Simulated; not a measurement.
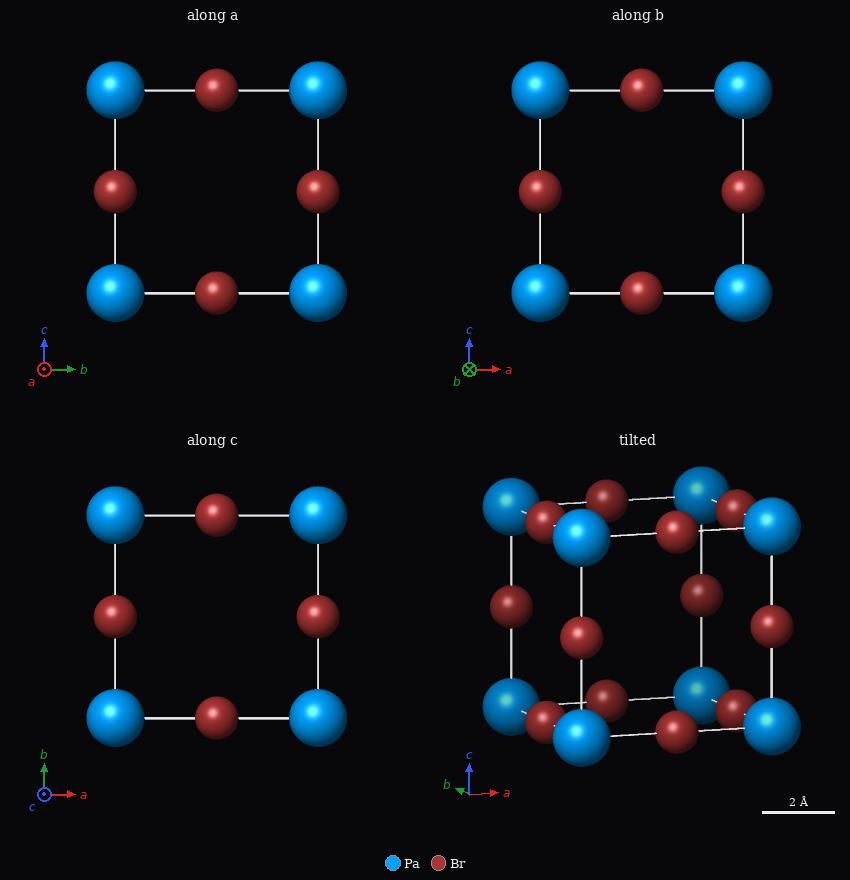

A spheres-only rendering, viewed along the a axis, along the b axis, along the c axis and slightly off an axis. Thin lines show the conventional unit cell, with boundary atoms drawn in all their periodic places.

Lattice parameters: a = 5.650 Å, b = 5.650 Å, c = 5.650 Å, α = 90.00°, β = 90.00°, γ = 90.00°. Put a along x and b in the xy plane.

Q: Put the structure into a POSCAR file.

A:
```
Pa Br
1.0
     5.650    0.000    0.000
     0.000    5.650    0.000
     0.000    0.000    5.650
Pa Br
1 3
Direct
  0.0000 0.0000 0.0000
  0.5000 0.0000 0.0000
  0.0000 0.0000 0.5000
  0.0000 0.5000 0.0000
```

Provenance: a structure type filled with these elements by a generator (whether the compound takes this form wasn't checked). Earlier steps of the study may have refined or changed the cell and positions. It was run through an electronic-structure code as a DFT input.

A run of the PBEsol single point behind this (4 atoms in its input) took 5.5 s of wall time on 4 threads of Intel Xeon Platinum 8259CL (Skylake/Cascade Lake), with a peak memory of 0.6 GiB. The host was shared, and the program was a development build.
